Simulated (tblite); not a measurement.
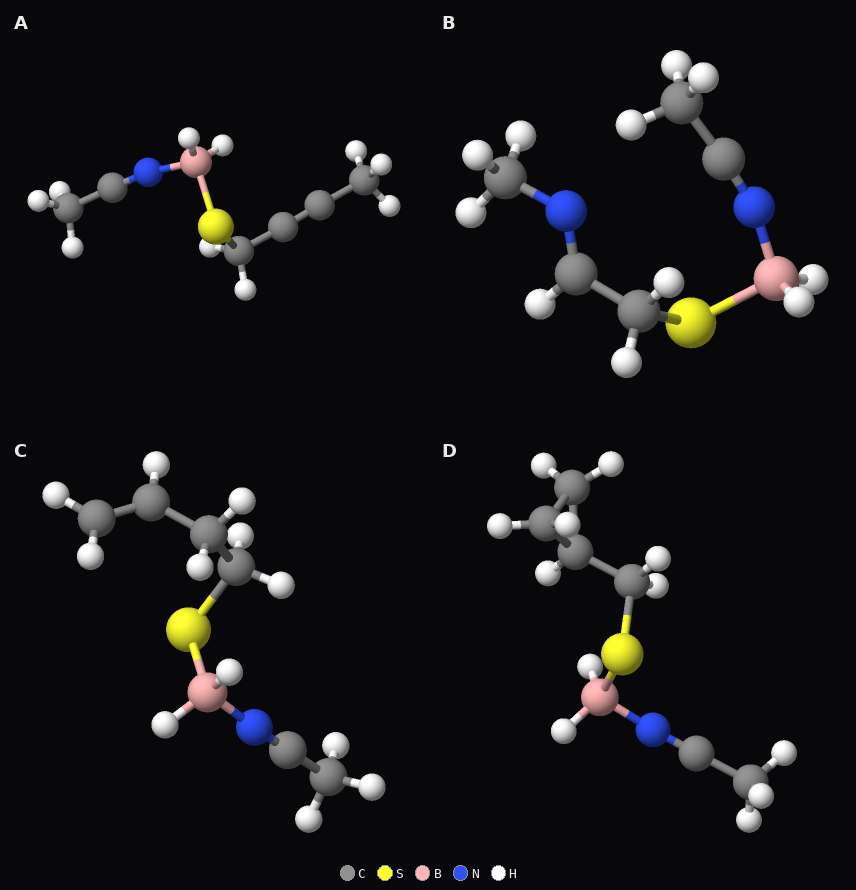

Figure made from data computed with tblite.

Which panel belongs to which SMILES?
(1) CC#CCS[BH2-][N+]#CC
(2) CC#[N+][BH2-]SCC1CC1
(3) C=CCCS[BH2-][N+]#CC
(4) CC#[N+][BH2-]SC/C=N/C

A is (1), B is (4), C is (3), D is (2).

Timing: 4 timed runs behind this (inputs of 19 to 21 atoms) took 1.3 to 1.5 s of wall time each, on one thread of Arm Neoverse N1. The hosts were shared with other jobs.
